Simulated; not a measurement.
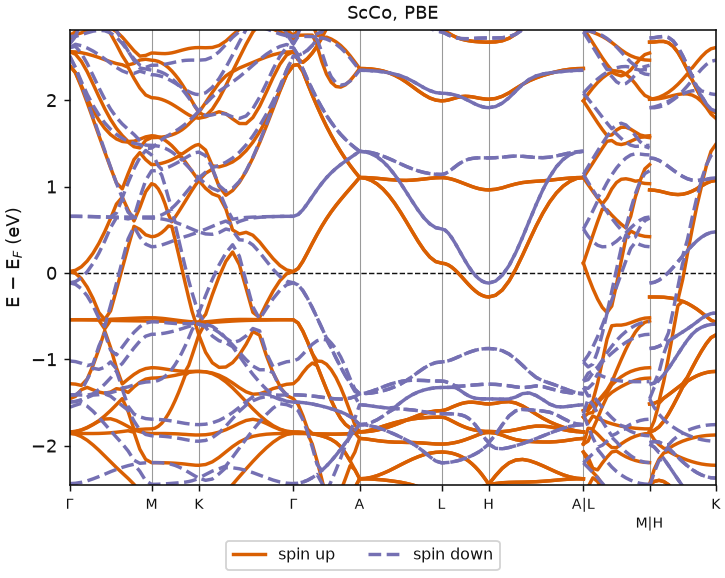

Band structure. Energies are counted from the Fermi level.

Question: What lattice type does the k path imply?

Answer: A hexagonal (primitive) lattice: the path Γ–M–K–Γ–A–L–H–A|L–M|H–K runs through the special points of its Brillouin zone.

This input was run:

```
crystal:
  lattice:
    - [4.2183614114, 0.0, 0.0]
    - [-2.1091807057, 3.6532081446, 0.0]
    - [0.0, 0.0, 4.5219707579]
  atoms:
    - { symbol: Sc, position: [0.3333333333, 0.6666666667, 0.25], spin: -0.12 }
    - { symbol: Sc, position: [0.6666666667, 0.3333333333, 0.75], spin: -0.12 }
    - { symbol: Co, position: [0.0, 0.0, 0.5], spin: 0.83 }
    - { symbol: Co, position: [0.0, 0.0, 0.0], spin: 0.83 }
basis:
  ecutwfc: 420
kpoints:
  mp_grid: { grid: [12, 12, 10] }
  band_path:
    path:
      - [[0.0, 0.0, 0.0], [0.5, 0.0, 0.0], [0.33333333, 0.33333333, 0.0], [0.0, 0.0, 0.0], [0.0, 0.0, 0.5], [0.5, 0.0, 0.5], [0.33333333, 0.33333333, 0.5], [0.0, 0.0, 0.5]]
      - [[0.5, 0.0, 0.5], [0.5, 0.0, 0.0]]
      - [[0.33333333, 0.33333333, 0.5], [0.33333333, 0.33333333, 0.0]]
    npoints: 14
hamiltonian:
  xc: pbe
scf:
  occupations: { method: gaussian, width: 0.1 }
  n_extra_bands: 10
output:
  forces: true
  stress: true
  eigenvalues: true
  populations: true
  dos: { projected: true, de: 0.02, nscf_kmesh: { grid: [15, 15, 12] } }
  bader: true
  write_density: true
  write_potential: true
  elf: true
  volumetric_format: npy
magnetization:
  spin_polarized: true
checkpoint:
  read: start.run
  write: ck
  compress: false
  write_wavefunctions: false
  write_every: 100000
```

Launched with:
```bash
dft run input.yaml --threads 1 --pin off --max-ram 2560MiB --backend cpu --events-out ev --progress --plain --runs-dir out
```

Question: Does this material conduct, going by its bands?

Answer: A metal: 2 spin-up and 4 spin-down bands cross the Fermi level along this path.

The structure is an invented one, so it need not be a known or stable phase.

The calculation behind this (4 atoms in its input, 2 SCF iterations) needed 55 s of wall time on one thread of Intel Xeon 6975P-C (Granite Rapids), with a peak memory of 0.75 GiB. The host was shared with other jobs. The program was a development build.
